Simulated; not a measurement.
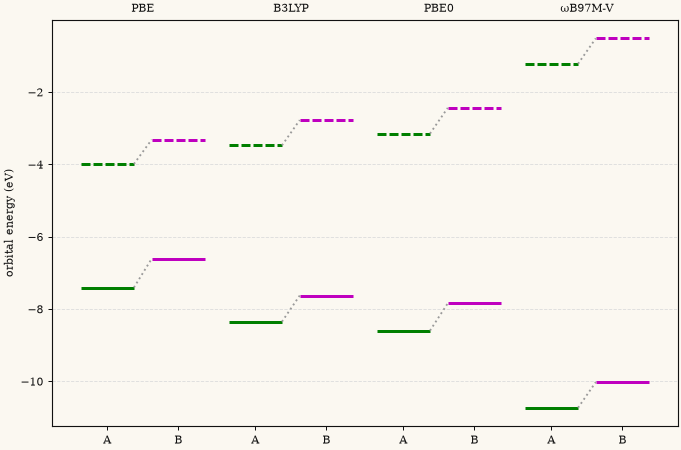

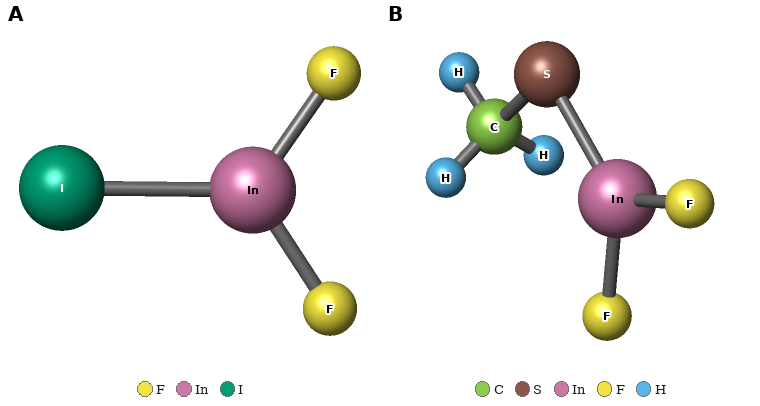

One change: A, InIF₂ (SMILES [F][In]([F])[I]), becomes B, CH₃F₂InS (SMILES C[S][In]([F])[F]). I on In is replaced by CH₃S (bound through S). HOMO (solid) and LUMO (dashed) computed in def2-TZVPP at PBE0-D4/def2-TZVP geometries, both minima by their frequencies, gas phase.

What does the change do to HOMO and LUMO?

PBE: the HOMO rises by 0.80 eV, the LUMO rises by 0.67 eV, and the separation goes from 3.42 to 3.29 eV. B3LYP: the HOMO rises by 0.72 eV, the LUMO rises by 0.70 eV, and the separation goes from 4.88 to 4.85 eV. PBE0: the HOMO rises by 0.76 eV, the LUMO rises by 0.71 eV, and the separation goes from 5.45 to 5.41 eV. ωB97M-V: the HOMO rises by 0.71 eV, the LUMO rises by 0.70 eV, and the separation goes from 9.51 to 9.51 eV.

Do the functionals agree on the effect?

They agree on the direction for both levels; the HOMO shift lies between 0.71 and 0.80 eV and the LUMO shift between 0.67 and 0.71 eV, while the separations themselves differ by up to 6.2 eV between functionals.

Caveats: core potentials past krypton; spin-orbit coupling is left out, and with In and I it can shift these values; one conformer of each flexible molecule.
